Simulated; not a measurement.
# 64SiO₂–25Y₂O₃–11Al₂O₃ (mol %) glass: how the network is joined

A 64SiO₂–25Y₂O₃–11Al₂O₃ (mol %) glass at 3.45 g/cm³. The cell comes from a melt at 5000 K, run with the pair potential of Pedone and co-workers (2006) and cooled to 300 K at 30 K/ps; then Y took the place of Er. After that the atoms were relaxed with revPBE in the fixed cell.

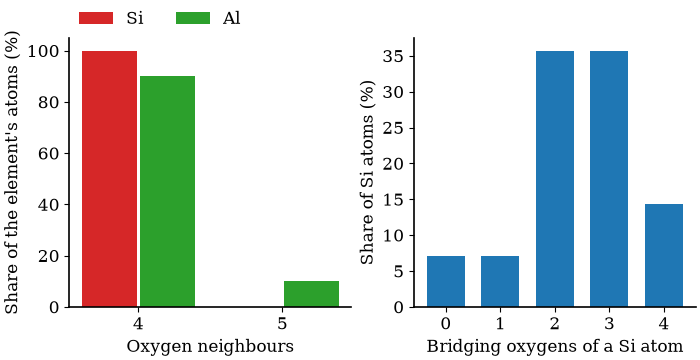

All 28 Si atoms have four oxygen neighbours. Of the 10 Al atoms 9 have four oxygen neighbours and 1 has five. Bonds to Y aren't counted here. An oxygen bridges where it is bound to two or more Si or Al atoms: 51 of the 104 oxygens do, 48 hang on one such atom and 5 on none. On average a Si atom has 2.43 bridging oxygens. Neighbouring units (each a Si or Al atom with its oxygens) share one corner each, never an edge.

Values given without a source come from calculations.

Measured cost: 3.5 min on 8 threads of Intel Xeon 6975P-C (Granite Rapids), shared host (relaxation of atoms, revPBE, Y11Al5Si14O52, 164 atoms, k-mesh 1×1×1, cutoff 420 eV).
